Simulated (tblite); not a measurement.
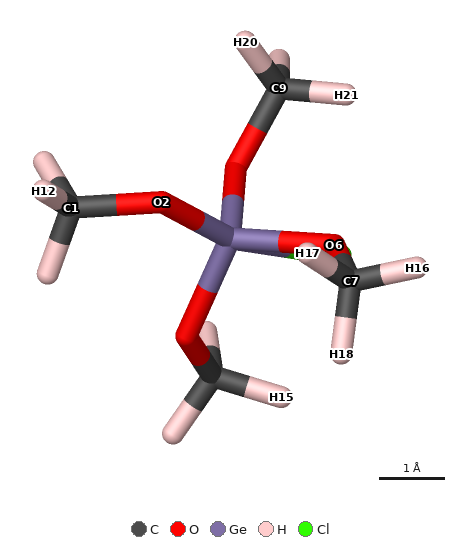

Figure 1. The input geometry (stick view, seen at a tilt; atoms are numbered from 1 in the order of the input). Sticks mark near contacts. Bond lengths as drawn: Cl–Ge 2.33 Å, C–H 1.08 to 1.12 Å, C–O 1.39 to 1.41 Å and Ge–O 1.73 to 1.77 Å.

# Geometry relaxation, with input and output: C₄H₁₂ClGeO₄ (charge −1) (part 1 of 4)

System: C₄H₁₂ClGeO₄, charge −1, SMILES C[O][Ge-]([Cl])([O]C)([O]C)[O]C.
Method: GFN2-xTB geometry optimisation, gas phase (tblite 0.8.0).

**Input**
```
{"job": {"kind": "relax", "xc": "GFN2-xTB", "basis": "xTB"}, "charge": -1, "multiplicity": 1}
C     -0.941300     0.176100     2.571300
O      0.148700     0.230300     1.693400
Ge     0.019400     0.000700    -0.017100
O     -1.141800    -1.290400    -0.282700
C     -1.697900    -1.597500    -1.514200
O      1.611500    -0.280600    -0.643900
C      2.516700    -1.149000     0.004500
O     -0.617600     1.406500    -0.885500
C      0.140000     2.566100    -1.061700
H     -1.566200    -0.734000     2.433900
H     -1.620700     1.054900     2.429100
H     -0.592200     0.187100     3.611200
H     -2.209900    -0.713300    -1.945600
H     -2.429600    -2.396100    -1.398000
H     -0.937300    -1.932600    -2.237200
H      3.499300    -1.026900    -0.427900
H      2.602500    -0.924600     1.094800
H      2.207800    -2.220900    -0.104600
H     -0.439300     3.251100    -1.712100
H      0.310000     3.095400    -0.092400
H      1.101600     2.378600    -1.520600
Cl     0.229800     0.133400    -2.337500
```

The first line tells a small driver script what to run in tblite; the rest is the geometry in Å.

Launched with:
```bash
OMP_NUM_THREADS=1 python <driver script> task.json out
```

**Log**
```
step      E/eV     max force
  0   -1023.05354    8.814
  1   -1024.83954    4.522
  2   -1025.71377    1.790
  3   -1026.01065    0.818
  4   -1026.16324    0.720
  5   -1026.23539    0.600
  6   -1026.29615    0.435
  7   -1026.34338    0.406
  8   -1026.37458    0.387
  9   -1026.39617    0.327
 10   -1026.41879    0.398
 11   -1026.45378    0.554
 12   -1026.50051    0.572
 13   -1026.54524    0.501
 14   -1026.58269    0.520
 15   -1026.62044    0.398
 16   -1026.64860    0.306
 17   -1026.66516    0.253
 18   -1026.67319    0.201
 19   -1026.67907    0.211
 20   -1026.68733    0.219
 21   -1026.69757    0.268
 22   -1026.70777    0.240
 23   -1026.71588    0.185
 24   -1026.72202    0.168
 25   -1026.72689    0.156
 26   -1026.73126    0.182
 27   -1026.73509    0.168
 28   -1026.73890    0.134
 29   -1026.74350    0.165
 30   -1026.74928    0.237
 31   -1026.75647    0.363
 32   -1026.76460    0.360
 33   -1026.77165    0.216
 34   -1026.77663    0.163
 35   -1026.78052    0.152
 36   -1026.78477    0.227
 37   -1026.79121    0.269
 38   -1026.80028    0.301
 39   -1026.80989    0.321
 40   -1026.81798    0.225
 41   -1026.82033    0.367
 42   -1026.82790    0.217
 43   -1026.83146    0.114
 44   -1026.83516    0.122
 45   -1026.83632    0.086
 46   -1026.83738    0.069
 47   -1026.83888    0.073
 48   -1026.83974    0.073
 49   -1026.84087    0.073
 50   -1026.84202    0.081
 51   -1026.84375    0.098
 52   -1026.84585    0.101
 53   -1026.84802    0.086
 54   -1026.84973    0.092
 55   -1026.85108    0.088
 56   -1026.85237    0.074
 57   -1026.85376    0.077
 58   -1026.85520    0.098
 59   -1026.85651    0.107
 60   -1026.85820    0.141
 61   -1026.86003    0.116
 62   -1026.86277    0.094
 63   -1026.86428    0.097
 64   -1026.86627    0.091
 65   -1026.86765    0.088
 66   -1026.86883    0.079
 67   -1026.86974    0.066
 68   -1026.87070    0.077
 69   -1026.87164    0.065
 70   -1026.87248    0.068
 71   -1026.87320    0.082
 72   -1026.87402    0.089
 73   -1026.87531    0.092
 74   -1026.87704    0.085
 75   -1026.87853    0.067
 76   -1026.87937    0.081
 77   -1026.87998    0.060
 78   -1026.88041    0.048
 79   -1026.88087    0.031
 80   -1026.88111    0.028
 81   -1026.88133    0.032
 82   -1026.88153    0.033
 83   -1026.88181    0.046
 84   -1026.88225    0.064
 85   -1026.88296    0.087
 86   -1026.88396    0.092
 87   -1026.88527    0.090
 88   -1026.88679    0.093
 89   -1026.88857    0.083
 90   -1026.89036    0.123
 91   -1026.89193    0.102
 92   -1026.89337    0.078
 93   -1026.89478    0.079
 94   -1026.89605    0.081
 95   -1026.89766    0.111
 96   -1026.89927    0.116
 97   -1026.90140    0.117
 98   -1026.90314    0.108
 99   -1026.90461    0.084
100   -1026.90554    0.070
101   -1026.90638    0.062
102   -1026.90711    0.059
103   -1026.90767    0.078
104   -1026.90841    0.065
105   -1026.90919    0.064
106   -1026.91050    0.062
107   -1026.91100    0.061
108   -1026.91163    0.051
109   -1026.91189    0.032
110   -1026.91200    0.020
111   -1026.91206    0.017
112   -1026.91211    0.017
113   -1026.91216    0.016
114   -1026.91220    0.014
115   -1026.91223    0.013
116   -1026.91228    0.015
117   -1026.91234    0.015
118   -1026.91240    0.017
119   -1026.91244    0.018
120   -1026.91248    0.015
121   -1026.91253    0.016
122   -1026.91259    0.017
123   -1026.91266    0.017
124   -1026.91273    0.014
125   -1026.91278    0.011
126   -1026.91282    0.012
127   -1026.91286    0.015
128   -1026.91292    0.013
129   -1026.91297    0.014
130   -1026.91304    0.018
131   -1026.91312    0.022
132   -1026.91324    0.021
133   -1026.91338    0.021
134   -1026.91351    0.025
135   -1026.91362    0.028
136   -1026.91373    0.029
137   -1026.91386    0.026
138   -1026.91405    0.026
139   -1026.91425    0.031
140   -1026.91444    0.028
141   -1026.91457    0.024
142   -1026.91466    0.017
143   -1026.91472    0.015
144   -1026.91476    0.012
145   -1026.91480    0.014
146   -1026.91483    0.015
147   -1026.91486    0.015
148   -1026.91494    0.023
149   -1026.91502    0.026
150   -1026.91524    0.035
151   -1026.91552    0.040
152   -1026.91583    0.037
153   -1026.91611    0.032
154   -1026.91632    0.038
155   -1026.91632    0.055
156   -1026.91660    0.034
157   -1026.91673    0.026
158   -1026.91701    0.032
159   -1026.91718    0.031
160   -1026.91744    0.032
161   -1026.91780    0.041
162   -1026.91806    0.062
163   -1026.91838    0.036
164   -1026.91871    0.029
165   -1026.91909    0.028
166   -1026.91930    0.031
167   -1026.91956    0.028
168   -1026.91973    0.021
169   -1026.91982    0.026
170   -1026.91991    0.015
171   -1026.91996    0.014
172   -1026.92001    0.014
173   -1026.92004    0.016
174   -1026.92012    0.019
175   -1026.92021    0.021
176   -1026.92032    0.025
177   -1026.92049    0.025
178   -1026.92075    0.031
179   -1026.92107    0.036
180   -1026.92138    0.035
181   -1026.92165    0.037
182   -1026.92184    0.038
183   -1026.92203    0.055
184   -1026.92226    0.028
185   -1026.92249    0.021
186   -1026.92261    0.021
187   -1026.92274    0.020
188   -1026.92284    0.020
189   -1026.92298    0.019
190   -1026.92311    0.022
191   -1026.92325    0.020
192   -1026.92338    0.024
193   -1026.92353    0.027
194   -1026.92368    0.035
195   -1026.92386    0.032
196   -1026.92404    0.028
197   -1026.92432    0.032
198   -1026.92444    0.026
199   -1026.92467    0.025
200   -1026.92477    0.023
201   -1026.92486    0.020
202   -1026.92494    0.017
203   -1026.92502    0.016
204   -1026.92509    0.019
205   -1026.92517    0.026
206   -1026.92526    0.030
207   -1026.92537    0.025
208   -1026.92550    0.021
209   -1026.92565    0.030
210   -1026.92582    0.029
211   -1026.92607    0.034
212   -1026.92629    0.043
213   -1026.92658    0.043
214   -1026.92691    0.041
215   -1026.92729    0.046
216   -1026.92768    0.047
217   -1026.92797    0.064
218   -1026.92818    0.061
219   -1026.92857    0.047
220   -1026.92900    0.043
221   -1026.92936    0.053
222   -1026.92968    0.045
223   -1026.92991    0.038
224   -1026.93010    0.025
225   -1026.93030    0.024
226   -1026.93047    0.027
227   -1026.93062    0.031
228   -1026.93073    0.025
229   -1026.93067    0.073
230   -1026.93091    0.020
231   -1026.93097    0.019
232   -1026.93109    0.016
233   -1026.93113    0.016
234   -1026.93117    0.013
235   -1026.93121    0.012
236   -1026.93124    0.011
237   -1026.93128    0.013
238   -1026.93132    0.013
239   -1026.93136    0.014
240   -1026.93140    0.013
241   -1026.93144    0.013
242   -1026.93148    0.012
243   -1026.93152    0.012
244   -1026.93155    0.012
245   -1026.93160    0.016
246   -1026.93167    0.022
247   -1026.93179    0.031
248   -1026.93195    0.029
249   -1026.93218    0.037
250   -1026.93241    0.032
251   -1026.93265    0.025
252   -1026.93294    0.031
253   -1026.93314    0.034
254   -1026.93314    0.072
255   -1026.93336    0.030
256   -1026.93342    0.020
257   -1026.93356    0.016
258   -1026.93358    0.013
259   -1026.93361    0.009
```

**Trajectory as extended XYZ (Å, eV, eV/Å), 37 of the 260 frames kept, from step=0 to step=259**
```
22
Properties=species:S:1:pos:R:3:forces:R:3 step=0 energy=-1023.05354
C    -0.9413    0.1761    2.5713   -0.8260   0.1370  -0.1630
O     0.1487    0.2303    1.6934   -0.1140  -0.0910   1.1610
Ge    0.0194    0.0007   -0.0171   -0.5730   0.1140  -2.4560
O    -1.1418   -1.2904   -0.2827   -0.3910  -0.6400   1.5250
C    -1.6979   -1.5975   -1.5142   -0.5250   0.0440  -1.0870
O     1.6115   -0.2806   -0.6439    2.9200  -1.5870   3.2210
C     2.5167   -1.1490    0.0045    0.0710  -0.3300   0.9960
O    -0.6176    1.4065   -0.8855   -2.4490   4.9140   4.8190
C     0.1400    2.5661   -1.0617   -0.9410   0.9130   0.8270
H    -1.5662   -0.7340    2.4339    0.4190   0.4160  -0.0600
H    -1.6207    1.0549    2.4291    0.4280  -0.4920   0.0620
H    -0.5922    0.1871    3.6112    0.2220   0.0230  -0.1850
H    -2.2099   -0.7133   -1.9456    0.2160  -0.4840   0.1010
H    -2.4296   -2.3961   -1.3980   -0.1780  -0.1850   0.3660
H    -0.9373   -1.9326   -2.2372   -0.3120   0.0740   0.2280
H     3.4993   -1.0269   -0.4279    0.2900   0.0820  -0.3110
H     2.6025   -0.9246    1.0948   -0.0840  -0.1820  -0.4720
H     2.2078   -2.2209   -0.1046    0.1420   0.7440   0.0490
H    -0.4393    3.2511   -1.7121    0.1750  -0.2850   0.1430
H     0.3100    3.0954   -0.0924    0.0380  -0.1170  -0.3250
H     1.1016    2.3786   -1.5206    0.2780  -0.2250  -0.1820
Cl    0.2298    0.1334   -2.3375    1.1940  -2.8420  -8.2570
22
Properties=species:S:1:pos:R:3:forces:R:3 step=7 energy=-1026.34338
C    -0.9441    0.1760    2.5405   -0.0610  -0.0500  -0.1080
O     0.1334    0.1830    1.6467   -0.0960  -0.1220  -0.0900
Ge   -0.0150    0.0227   -0.2384    0.1800   0.0290   0.2860
O    -1.1927   -1.3285   -0.2643    0.0430   0.0760  -0.0850
C    -1.7594   -1.6434   -1.5148   -0.0460  -0.0200  -0.0530
O     1.7416   -0.2316   -0.4971    0.0970   0.0130   0.1040
C     2.5760   -1.1804    0.1007    0.0780  -0.0210   0.0690
O    -0.7558    1.6366   -0.5597    0.0560  -0.1180  -0.0580
C     0.0963    2.6670   -0.9804    0.1390   0.1610  -0.0390
H    -1.5541   -0.7257    2.4189    0.0010   0.0300  -0.0080
H    -1.6074    1.0462    2.4201    0.1470  -0.0630  -0.1210
H    -0.5671    0.1925    3.5803    0.1540  -0.0070  -0.3300
H    -2.2239   -0.7562   -1.9432   -0.2460  -0.1060  -0.0630
H    -2.4872   -2.4412   -1.3582   -0.0470  -0.0130   0.0360
H    -0.9802   -1.9500   -2.2100   -0.1180  -0.2230  -0.0820
H     3.5447   -1.0544   -0.4053   -0.0470  -0.0450   0.2440
H     2.6726   -1.0030    1.1821    0.0310  -0.0770  -0.1960
H     2.2416   -2.2173   -0.0654   -0.0580   0.2570   0.0600
H    -0.4408    3.2840   -1.7088   -0.0760   0.0780   0.1930
H     0.3988    3.2443   -0.0977    0.0140   0.1760  -0.2070
H     0.9947    2.2945   -1.4810   -0.0790  -0.0640   0.0640
Cl    0.3217   -0.0010   -2.9077   -0.0650   0.1110   0.3850
22
Properties=species:S:1:pos:R:3:forces:R:3 step=14 energy=-1026.58269
C    -0.9351    0.1364    2.4412    0.2290  -0.0060  -0.0280
O     0.1308    0.0475    1.5514   -0.0250  -0.1660  -0.2750
Ge    0.0406    0.0422   -0.2876   -0.1320   0.0200  -0.0200
O    -1.1919   -1.2979   -0.3510    0.0020  -0.0190  -0.1500
C    -1.8259   -1.6895   -1.5372   -0.1460  -0.1350  -0.0290
O     1.8568   -0.1456   -0.3833    0.1850   0.1370  -0.1970
C     2.6243   -1.1724    0.1690   -0.1510   0.1290   0.0630
O    -0.7229    1.7155   -0.4484    0.2750   0.0660   0.0820
C     0.1014    2.7252   -0.9698   -0.0710   0.1700   0.0690
H    -1.5940   -0.7434    2.3917    0.1110   0.1670   0.0030
H    -1.5422    1.0424    2.2963    0.1040  -0.1510  -0.0670
H    -0.4384    0.1846    3.4152   -0.3280  -0.0130   0.3000
H    -2.3797   -0.8664   -1.9990    0.1430  -0.0150  -0.0060
H    -2.5397   -2.4743   -1.2784   -0.0750  -0.1280   0.1370
H    -1.1130   -2.0928   -2.2626   -0.0770   0.1120   0.0050
H     3.6247   -1.0920   -0.2867   -0.2210  -0.1420   0.0460
H     2.7174   -1.0482    1.2517   -0.0240  -0.0710   0.0710
H     2.1750   -2.1506   -0.0409    0.2450   0.0310   0.0350
H    -0.5100    3.3476   -1.6326    0.0990  -0.1680  -0.2850
H     0.4590    3.4006   -0.1783    0.1120  -0.2660   0.1090
H     0.9596    2.2779   -1.4895   -0.2410   0.4580  -0.0460
Cl    0.2969    0.0673   -2.7136   -0.0130  -0.0090   0.1840
22
Properties=species:S:1:pos:R:3:forces:R:3 step=22 energy=-1026.70777
C    -0.9005    0.1024    2.3980    0.0680  -0.0160  -0.0130
O     0.1598   -0.0897    1.5223    0.0520  -0.0180  -0.0370
Ge    0.0773    0.0508   -0.3078   -0.2090  -0.0630  -0.0740
O    -1.1988   -1.3022   -0.4018    0.0610   0.0300  -0.0510
C    -1.8809   -1.7368   -1.5449   -0.0150  -0.0010   0.0140
O     1.9153   -0.1009   -0.3763    0.1410  -0.0410  -0.1020
C     2.6275   -1.1447    0.2095   -0.0300  -0.0610   0.0410
O    -0.6397    1.7628   -0.3667    0.2310   0.0510  -0.0390
C     0.1028    2.7952   -0.9605    0.0250  -0.0010  -0.0360
H    -1.5902   -0.7463    2.3749   -0.1130   0.0380  -0.0350
H    -1.4501    1.0254    2.1883   -0.0470  -0.0660  -0.0690
H    -0.4746    0.1783    3.4046    0.0170  -0.0020   0.1130
H    -2.4454   -0.9294   -2.0225    0.0380  -0.0110   0.0610
H    -2.5811   -2.5145   -1.2149    0.0170   0.0210   0.0140
H    -1.2078   -2.1613   -2.2982   -0.0030   0.0450   0.0910
H     3.6397   -1.1352   -0.2120    0.0040   0.1010   0.0010
H     2.6861   -1.0506    1.2954   -0.0200   0.1190   0.1030
H     2.1810   -2.1149   -0.0095   -0.0590  -0.1390  -0.0470
H    -0.5464    3.3600   -1.6450   -0.0220   0.0000   0.1910
H     0.5012    3.4569   -0.1766   -0.0790  -0.0220  -0.1620
H     0.9402    2.4154   -1.5555   -0.0540   0.0360   0.1070
Cl    0.2784    0.0936   -2.6433   -0.0020  -0.0010  -0.0700
22
Properties=species:S:1:pos:R:3:forces:R:3 step=29 energy=-1026.74350
C    -0.8842    0.0748    2.3732   -0.0420   0.0160  -0.0950
O     0.1788   -0.1659    1.5118    0.0380  -0.0130  -0.0300
Ge    0.1018    0.0376   -0.3331   -0.0630  -0.0280   0.0150
O    -1.1882   -1.2982   -0.4180    0.0040   0.0180   0.0400
C    -1.9011   -1.7511   -1.5330    0.0260   0.0250   0.0190
O     1.9354   -0.1314   -0.4249   -0.0350  -0.0490  -0.0540
C     2.6219   -1.1498    0.2333    0.0040   0.0290  -0.0210
O    -0.5366    1.7648   -0.3206    0.0320   0.1540   0.0280
C     0.1155    2.8294   -0.9604    0.0020   0.0090   0.0470
H    -1.6181   -0.7356    2.3532   -0.0180  -0.1290  -0.0210
H    -1.4081    0.9943    2.1118   -0.0530   0.1550   0.0160
H    -0.4940    0.1685    3.3971    0.0660  -0.0180  -0.0800
H    -2.4758   -0.9492   -2.0067    0.0310  -0.0140   0.0210
H    -2.5944   -2.5237   -1.1743    0.0470   0.0480   0.0090
H    -1.2409   -2.1874   -2.2889   -0.0170   0.0290   0.0100
H     3.6460   -1.1274   -0.1499    0.1060  -0.0270  -0.0050
H     2.6384   -1.0032    1.3154   -0.0760   0.0170   0.0370
H     2.1831   -2.1266    0.0165    0.0460  -0.0710   0.0690
H    -0.6064    3.3766   -1.5845    0.0520  -0.1480   0.0070
H     0.5104    3.5251   -0.2078    0.0100  -0.0690   0.0140
H     0.9476    2.4897   -1.5841   -0.1360   0.0500  -0.0040
Cl    0.2627    0.1031   -2.6685   -0.0240   0.0180  -0.0220
22
Properties=species:S:1:pos:R:3:forces:R:3 step=36 energy=-1026.78477
C    -0.8912    0.0486    2.2941    0.0710   0.0110   0.0200
O     0.1818   -0.2380    1.4589    0.0980   0.0680  -0.0100
Ge    0.1231    0.0256   -0.3620    0.2100  -0.0150  -0.0860
O    -1.1692   -1.2743   -0.4141   -0.0790  -0.0350   0.0050
C    -1.9056   -1.7459   -1.4987   -0.0430  -0.0160  -0.0440
O     1.9356   -0.2648   -0.5549   -0.1290  -0.0670   0.0310
C     2.6224   -1.1629    0.2604   -0.0210   0.0000   0.0000
O    -0.3814    1.7830   -0.2122   -0.0390   0.0980   0.0400
C     0.1233    2.8676   -0.9358   -0.0180  -0.0320  -0.0060
H    -1.6442   -0.7490    2.2872    0.0300   0.0050  -0.0740
H    -1.3804    0.9890    2.0280   -0.0100  -0.0110  -0.0070
H    -0.4843    0.1376    3.3076   -0.0410   0.0140   0.1320
H    -2.4933   -0.9524   -1.9668   -0.0220   0.0120  -0.0340
H    -2.5837   -2.5107   -1.1036   -0.0260  -0.0270  -0.0270
H    -1.2657   -2.1913   -2.2645    0.0010  -0.0030  -0.0270
H     3.6749   -1.1194   -0.0388    0.0380   0.0050   0.0370
H     2.5198   -0.9092    1.3165    0.0280   0.0080   0.0160
H     2.2495   -2.1804    0.1128    0.0630  -0.0670   0.0550
H    -0.6917    3.3323   -1.5030   -0.0010   0.0410  -0.0010
H     0.5392    3.5983   -0.2300   -0.0370  -0.0110  -0.0250
H     0.9088    2.5857   -1.6387   -0.0190  -0.0870  -0.0080
Cl    0.2059    0.1449   -2.6847   -0.0540   0.1090   0.0140
```

The GFN2-xTB geometry optimisation behind this (22 atoms in its input) needed 3.6 s on one thread of Arm Neoverse V2. The host was shared with other jobs, which can slow a run.
